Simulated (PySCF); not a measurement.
# Run report: C2N2Tl (charge +1), single-point calculation

System: C2N2Tl, charge +1.
Method: RKS BP86, Tl def2-SVP with ECP60, C def2-SVP, N def2-SVP; non-relativistic Hamiltonian with a scalar-relativistic core potential; density fitting (PySCF 2.14.0).

It belongs to a series of runs on one base structure; here: conv = 0.001.

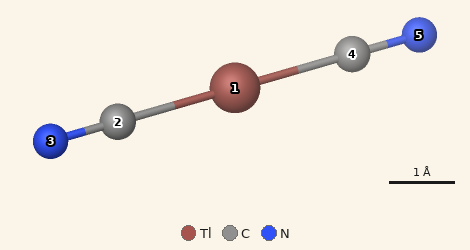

Figure 1. The structure as given in the input (ball-and-stick view, seen at a tilt; atoms are numbered from 1 in the order of the input). Sticks mark near contacts. Bond lengths as drawn: C–N 1.18 Å and C–Tl 2.05 Å.

Summary:

| quantity | value |
| --- | --- |
| outcome | converged |
| total energy | −357.824156 hartree |
| HOMO | −14.30 eV |
| LUMO | −9.75 eV |
| largest force (length of the vector) | 0.017 eV/Å |
| hardware | 2 threads of Arm Neoverse V1, 24 GiB of memory available, shared host |
| wall time | 1.8 s (CPU time 3.5 s) |
| peak memory | 1.6 GiB |

Notes:

Settings noted for this run: conv = 0.001. These settings are looser than, or depart from, a standard set-up, so the numbers are not reference values for this system.

The input:
```python
mol = gto.M(atom='''
Tl     0.00000     0.00000     0.68195
C      2.05311    -0.00000     0.68299
N      3.22983    -0.00000     0.68623
C     -2.05311     0.00000     0.68299
N     -3.22983     0.00000     0.68623''',
    basis={'Tl': 'def2-SVP', 'C': 'def2-SVP', 'N': 'def2-SVP'},
    ecp={'Tl': 'def2-SVP'},
    charge=1, spin=0)
mf = dft.RKS(mol, xc='B88,P86')
mf.grids.atom_grid = (50, 194)  # f atoms: at least (60, 302), unpruned
mf = mf.density_fit()  # Tl def2-universal-JKFIT, C def2-universal-JKFIT, N def2-universal-JKFIT
mf.conv_tol = 0.001; mf.max_cycle = 55
mf.kernel(dm0)
```

The script is an equivalent of the set-up of the self-consistent field. The run itself was carried out by a driver, which started from the orbitals of the step before it where there was one and computed the further properties.

Launched with:
```bash
OMP_NUM_THREADS=2 python <driver script>
```

The program's output:
```
init E= -358.313032071396
  HOMO = -0.547041223886062  LUMO = -0.354440783994822  gap/eV = 5.24092
cycle= 1 E= -357.78407678024  delta_E= 0.529  |g|= 0.39  |ddm|=  3.2
  HOMO = -0.501489323369237  LUMO = -0.369300376374767  gap/eV = 3.59704
cycle= 2 E= -357.710973257122  delta_E= 0.0731  |g|= 0.666  |ddm|=  1.4
  HOMO = -0.507937887608158  LUMO = -0.367786442089441  gap/eV = 3.81372
cycle= 3 E= -357.7889303173  delta_E= -0.078  |g|= 0.374  |ddm|= 0.819
  HOMO = -0.527661743440687  LUMO = -0.359460000367183  gap/eV = 4.57700
cycle= 4 E= -357.824013703524  delta_E= -0.0351  |g|= 0.0218  |ddm|= 0.354
  HOMO = -0.524967766540015  LUMO = -0.357001594153488  gap/eV = 4.57059
cycle= 5 E= -357.824166430432  delta_E= -0.000153  |g|= 0.00329  |ddm|= 0.0356
  HOMO = -0.525473902657296  LUMO = -0.358268413547546  gap/eV = 4.54989
Extra cycle  E= -357.824156153701  delta_E= 1.03e-05  |g|= 0.00707  |ddm|= 0.0104
converged SCF energy = -357.824156153701
```
